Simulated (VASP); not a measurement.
# How a change of volume changes Ta

Wanted: the elastic response of Ta to a change of volume, with a fit that predicts a row left out.

Main program and level: VASP 6.6.1; r2SCAN; plane waves and PAW (Ta_pv), in the first sound run; inputs show where later runs differ.

## (1) The structure

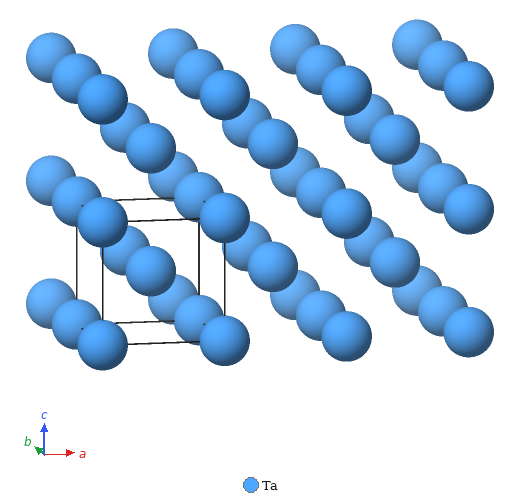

The cell as given, slightly off an axis (tantalum blue). 3×2×2 cells are drawn. This picture shows the conventional cell, with its axes. Some periodic images of atoms are drawn too.

As a file:

```xyz
1
Lattice="-1.6550 1.6550 1.6550 1.6550 -1.6550 1.6550 1.6550 1.6550 -1.6550" Properties=species:S:1:pos:R:3 pbc="T T T"
Ta    0.0000    0.0000    0.0000
```

## (2) Relax the crystal, r2SCAN

The series starts from the cell that this level prefers, so that zero strain is near zero stress.

Level: r2SCAN; plane waves and PAW (Ta_pv).

Contents of INCAR:

```
SYSTEM = Ta
PREC = Accurate
ENCUT = 450
EDIFF = 1E-07
NELM = 120
ISMEAR = 1
SIGMA = 0.15
LREAL = .FALSE.
ALGO = Normal
METAGGA = R2SCAN
LASPH = .TRUE.
NBANDS = 11
LORBIT = 11
LWAVE = .FALSE.
LCHARG = .FALSE.
KPAR = 8
IBRION = 2
NSW = 40
ISIF = 3
EDIFFG = -0.005
POTIM = 0.4
```

Contents of POSCAR:

```
Ta
1.0
   -1.6550000000      1.6550000000      1.6550000000
    1.6550000000     -1.6550000000      1.6550000000
    1.6550000000      1.6550000000     -1.6550000000
Ta
1
Direct
    0.0000000000      0.0000000000      0.0000000000
```

Contents of KPOINTS:

```
Automatic mesh
0
Gamma
25 25 25
0 0 0
```

Potentials, in the order of the species: Ta_pv (PBE family, release 64).

Run with:

```console
> mpirun -np 8 vasp_std
```

Log:

```text
[banner, memory and clock lines left out]
running    8 mpi-ranks, on    1 nodes
[...]
|                                                                             |
|           W    W    AA    RRRRR   N    N  II  N    N   GGGG   !!!           |
|           W    W   A  A   R    R  NN   N  II  NN   N  G    G  !!!           |
|           W    W  A    A  R    R  N N  N  II  N N  N  G       !!!           |
|           W WW W  AAAAAA  RRRRR   N  N N  II  N  N N  G  GGG   !            |
|           WW  WW  A    A  R   R   N   NN  II  N   NN  G    G                |
|           W    W  A    A  R    R  N    N  II  N    N   GGGG   !!!           |
|                                                                             |
|     For optimal performance we recommend to set                             |
|       NCORE = 2 up to number-of-cores-per-socket                            |
|     NCORE specifies how many cores store one orbital (NPAR=cpu/NCORE).      |
|     This setting can greatly improve the performance of VASP for DFT.       |
[...]
DAV:   2    -0.485799620095E+02    0.19045E-03   -0.23680E-04 10541   0.171E-01    0.484E-02
DAV:   3    -0.485799197425E+02    0.42267E-04   -0.12969E-04 10658   0.121E-01    0.189E-02
DAV:   4    -0.485799229062E+02   -0.31637E-05   -0.92409E-07 11046   0.114E-02    0.280E-03
DAV:   5    -0.485799229612E+02   -0.55041E-07   -0.64080E-08  6844   0.270E-03
   2 F= -.48579923E+02 E0= -.48579980E+02  d E =0.921528E-05
 trial-energy change:    0.000009  1 .order    0.000012   -0.000035    0.000058
 step:   0.4124(harm=  0.3761)  dis= 0.00000  next Energy=   -48.579940 (dE=-0.738E-05)
[...]
N       E                     dE             d eps       ncg     rms          rms(c)
DAV:   1    -0.485800212023E+02   -0.98296E-04   -0.27282E-03 10145   0.655E-01    0.841E-02
DAV:   2    -0.485799570519E+02    0.64150E-04   -0.82106E-05 10538   0.100E-01    0.283E-02
DAV:   3    -0.485799404999E+02    0.16552E-04   -0.44612E-05 10640   0.707E-02    0.111E-02
DAV:   4    -0.485799396450E+02    0.85487E-06   -0.32397E-07 11000   0.675E-03    0.165E-03
DAV:   5    -0.485799396289E+02    0.16070E-07   -0.20108E-08  5575   0.151E-03
   3 F= -.48579940E+02 E0= -.48580003E+02  d E =-.745239E-05
[...]
reached required accuracy - stopping structural energy minimisation
```

Elapsed: 43 s, on 8 MPI ranks of Intel Xeon 6975P-C (Granite Rapids), shared host; peak memory 1.4 GiB; 5.6 min of CPU time.

The logs omit lines about the potential files and the build; timing stands in the text.

Parts of OUTCAR (step 2):

```text
  Total        0.0019278      0.0019278      0.0019278      0.0000000      0.0000000      0.0000000
  in kB        0.1704854      0.1704854      0.1704854      0.0000000      0.0000000      0.0000000
  external PRESSURE =       0.1704854 kB  Pullay stress =       0.0000000 kB

 POSITION                                       TOTAL-FORCE (eV/Angst)
 -----------------------------------------------------------------------------------
      0.00000      0.00000     -0.00000         0.000000      0.000000     -0.000000
 -----------------------------------------------------------------------------------
    total drift:                               -0.000000     -0.000000      0.000000

  FREE ENERGIE OF THE ION-ELECTRON SYSTEM (eV)
  ---------------------------------------------------
  free  energy   TOTEN  =       -48.5799396289 eV

  energy  without entropy=      -48.5801302705  energy(sigma->0) =      -48.58000318

 reached required accuracy - stopping structural energy minimisation

[... 3 further parts left out ...]
[key lines of the parts left out:]
E-fermi :   5.2601
```

Read from the output:

| Quantity | Value |
| --- | --- |
| energy(sigma→0) of the program | -48.5800 eV |
| stress, compression positive | xx, yy, zz 0.02, 0.02, 0.02 GPa |
| volume | 18.117 Å³ |
| ionic steps | 3 |

## (3) Relax at fixed volume, r2SCAN

One member in full: the volume is scaled by 1.06, and the cell is held.

Level: r2SCAN; plane waves and PAW (Ta_pv).

Changes to INCAR since step 2:

```diff
@@ -15,7 +15,8 @@
 LCHARG = .FALSE.
-KPAR = 8
+KPAR = 2
 IBRION = 2
 NSW = 40
-ISIF = 3
-EDIFFG = -0.005
+ISIF = 2
+EDIFFG = -0.004
 POTIM = 0.4
+MAXMIX = 40
```

Contents of POSCAR:

```
Ta
1.0
   -1.6869921133      1.6869921133      1.6869921133
    1.6869921133     -1.6869921133      1.6869921133
    1.6869921133      1.6869921133     -1.6869921133
Ta
1
Direct
    0.0000000000      0.0000000000      0.0000000000
```

KPOINTS is that of step 2.

Run with:

```console
> mpirun -np 2 vasp_std
```

Log:

```text
[banner, memory and clock lines left out]
running    2 mpi-ranks, on    1 nodes
[...]
[... a notice as in an earlier step ...]

 LDA part: xc-table for (None), standard interpolation
 POSCAR, INCAR and KPOINTS ok, starting setup
[...]
entering main loop
       N       E                     dE             d eps       ncg     rms          rms(c)
DAV:   1     0.142405097114E+02    0.14241E+02   -0.59659E+03 10058   0.876E+02
DAV:   2    -0.509733066489E+02   -0.65214E+02   -0.63643E+02 11040   0.238E+02
DAV:   3    -0.519327217132E+02   -0.95942E+00   -0.93579E+00 12292   0.281E+01
DAV:   4    -0.519369297905E+02   -0.42081E-02   -0.42059E-02 11317   0.183E+00
[...]
DAV:  12    -0.485421886029E+02   -0.12505E-05   -0.11000E-06 11146   0.107E-02    0.246E-03
DAV:  13    -0.485421879544E+02    0.64847E-06   -0.14147E-07  9281   0.410E-03    0.349E-04
DAV:  14    -0.485421879181E+02    0.36341E-07   -0.44474E-09  5431   0.703E-04
   1 F= -.48542188E+02 E0= -.48542438E+02  d E =-.485422E+02
[...]
reached required accuracy - stopping structural energy minimisation
```

Run time: 56 s. Hardware: 2 MPI ranks; peak memory 0.35 GiB.

OUTCAR, selected parts (step 3):

```text
  Total       -1.2841305     -1.2841305     -1.2841305      0.0000000      0.0000000      0.0000000
  in kB     -107.1323408   -107.1323408   -107.1323408      0.0000000      0.0000000      0.0000000
  external PRESSURE =    -107.1323408 kB  Pullay stress =       0.0000000 kB

 POSITION                                       TOTAL-FORCE (eV/Angst)
 -----------------------------------------------------------------------------------
      0.00000      0.00000      0.00000         0.000000     -0.000000     -0.000000
 -----------------------------------------------------------------------------------
    total drift:                                0.000000     -0.000000      0.000000

  FREE ENERGIE OF THE ION-ELECTRON SYSTEM (eV)
  ---------------------------------------------------
  free  energy   TOTEN  =       -48.5421879181 eV

  energy  without entropy=      -48.5429384697  energy(sigma->0) =      -48.54243810

[... 2 parts as in an earlier step ...]

[... 2 further parts left out ...]
[key lines of the parts left out:]
E-fermi :   4.8092
```

Numbers from this step:

- energy(sigma→0) of the program: -48.5424 eV
- stress, compression positive: xx, yy, zz -10.71, -10.71, -10.71 GPa
- ionic steps: 1

## (4) The table

The other members went through these steps as far as the tables show, with the same cutoff and, step by step, the same mesh; 8 runs are not shown. The session took 0.45 core hours (wall time by ranks) on a shared machine.

| volume over the relaxed volume | volume (Å³/atom) | pressure (GPa) | energy above the unstrained row (meV/atom) |
| --- | --- | --- | --- |
| 0.940 | 17.030 | 13.893 | 45.721 |
| 0.960 | 17.393 | 8.877 | 19.954 |
| 0.980 | 17.755 | 4.265 | 4.977 |
| 0.990 | 17.936 | 2.096 | 1.285 |
| 1 | 18.117 | 0.015 | 0.000 |
| 1.010 | 18.299 | ? | ? |
| 1.020 | 18.480 | -3.890 | 4.279 |
| 1.040 | 18.842 | -7.460 | 17.050 |
| 1.060 | 19.204 | -10.713 | 37.562 |

## (5) A fit to the known rows

Fitting a cubic to the 8 known rows (u: logarithm of the volume ratio) gives pressure = 9.788 u³ + 334.5 u² − 203.6 u + 0.01330 in GPa; the residuals are 0.0025 GPa r.m.s.

For the withheld row, u = 0.009950, the fit gives -1.980 GPa.

## (6) The withheld row

The calculation gives -1.980 GPa, so the prediction is right to the last digit shown.

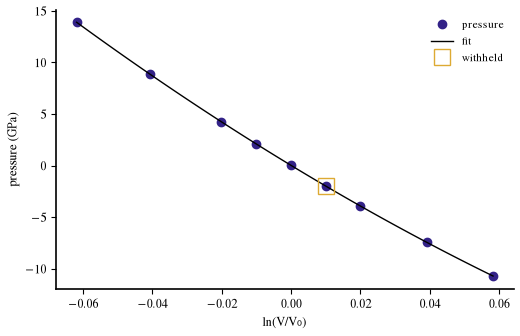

The rows, the fit and the withheld row.

A cubic of the pressure in ln(V/V₀) through all rows has the slope −B at V₀: B = 204 GPa, and its curvature gives B′ = 3.3.

## (7) Outcome

```
error of the predicted pressure : 0.000 GPa
bulk modulus                    : 204 GPa
```

What this shows: These are static values: temperature and zero-point motion are left out. In a metal the slopes also depend on mesh and smearing, which were held through the series.

[Lines on the potential files, build, host, timing and source positions are cut from VASP's logs without a mark.]

[Logs are printed without paths, hosts, clocks, repeated set-up lines and the standing remarks that a program may print on its own settings, such as how far it seeks lower states.]

[Hosts, paths, dates, database ids (printed as entryN), source tags and the programs' standing remarks are cut or masked in the printed files.]

[In band tables of VASP the shares of atoms and orbitals are scaled to a sum of 1 inside the atoms' spheres.]
